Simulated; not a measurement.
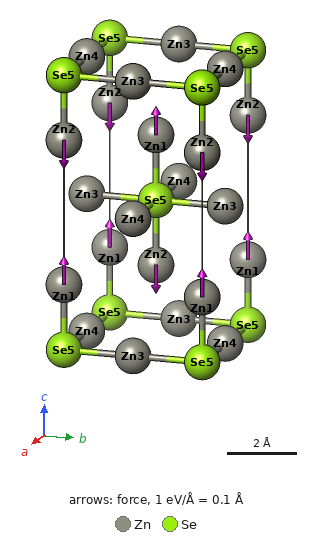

Starting geometry of solid Zn4Se (a generated structure, set up in I4/mmm) (coarse preliminary run) with the computed forces as purple arrows. Style: ball-and-stick. Shown: the conventional cell (2 times the calculation's cell), slightly off an axis. Lengths and directions refer to the drawn axes.

All numbers below come from DFT PBE, scalar-relativistic, plane waves, PAW.

Input file:
```yaml
crystal:
  lattice:
    - [-2.13248739, 2.13248739, 4.17546267]
    - [2.13248739, -2.13248739, 4.17546267]
    - [2.13248739, 2.13248739, -4.17546267]
  atoms:
    - { symbol: Zn, position: [0.237, 0.237, 0.0] }
    - { symbol: Zn, position: [0.763, 0.763, 0.0] }
    - { symbol: Zn, position: [0.5, 0.0, 0.5] }
    - { symbol: Zn, position: [0.0, 0.5, 0.5] }
    - { symbol: Se, position: [0.0, 0.0, 0.0] }
basis:
  ecutwfc: 420
kpoints:
  mp_grid: { grid: [6, 6, 6] }
hamiltonian:
  xc: pbe
scf:
  occupations: { method: gaussian, width: 0.1 }
  lower_state_search: "off"
output:
  forces: true
  stress: true
  eigenvalues: true
relax:
  adjacent_minimum: "off"
  f_tol: 0.04
  max_steps: 70
  cell: { stress_tol: 0.4 }
```

Launched with:
```bash
dft run input.yaml --threads 1 --pin off --max-ram 2560MiB --backend cpu --events-out ev --progress --plain --runs-dir out
```

What follows when this structure is relaxed?

It isn't relaxed: the largest force vector, on Zn atoms, is 8.88 eV/Å. The atoms end up moving mostly along the starting forces (cosine between the two patterns 1.00). The largest moves relative to the cell, 0.77 Å, are those of Zn1 and Zn2. Zn1 goes along +c. Se stays in place. Cell: a = b 4.265 → 5.077 Å (+19.0 %), c 8.351 → 8.307 Å (−0.5 %). Volume +41.0 %. Some distances before and after: Zn1–Se5 1.979 → 2.739 Å, Zn3–Se5 2.132 → 2.538 Å. The space group stays I4/mmm (No. 139). Over 9 accepted moves (11 points after the start) the energy falls by 1403 meV per atom. The largest force component goes from 8.9 to 0.0087 eV/Å. The pressure goes from 54.12 to −0.06 GPa. The SCF was repeated twice at an unchanged geometry on a basis and grid sized afresh for the cell, which shifted the energy by 21.1 meV per atom at most.

The PBE cell relaxation behind this (5 atoms in its input) needed 1.7 min of wall time on one thread of Arm Neoverse V2, with a peak memory of 0.43 GiB. The host was shared, and the program was a development build.
